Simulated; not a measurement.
```sh
dft run in.yaml --threads 2 --pin off --events-out ev --progress --plain --max-ram 4352MiB
```

```yaml
crystal:
  periodic: [false, false, false]
  atoms:
    - {symbol: O, position_ang: [0.251300, -0.270250, 1.684856]}
    - {symbol: S, position_ang: [1.391916, -1.055042, 0.604352]}
    - {symbol: Sn, position_ang: [-0.476156, 0.186162, -0.497990]}
    - {symbol: H, position_ang: [-0.261070, -0.976877, 2.095305]}
    - {symbol: H, position_ang: [0.383867, 1.734911, -0.406941]}
basis:
  gaussian: {orbitals: def2-TZVPP}
hamiltonian: {xc: {name: wB97M-V}}
```

Work out the structure from the coordinates.

It has 5 atoms: 2 hydrogen, 1 oxygen, 1 sulfur and 1 tin (H₂OSSn). The point group is C1. Coordination, clear cases only: 1 O trigonal pyramidal; 1 Sn trigonal pyramidal.

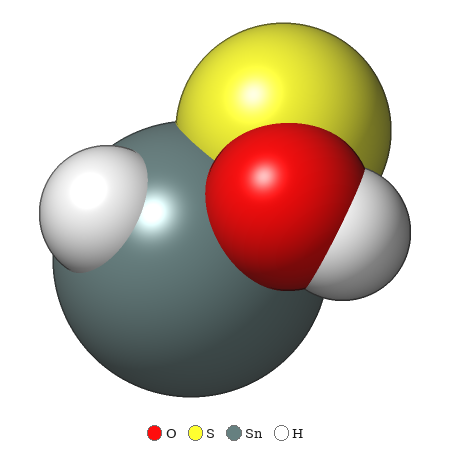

The wB97M-V/def2-TZVPP run behind this (5 atoms in its input) took 6 s (wall time) on 2 threads of AMD EPYC 7R32. The host was shared, so the time is rough. The program was a development build.
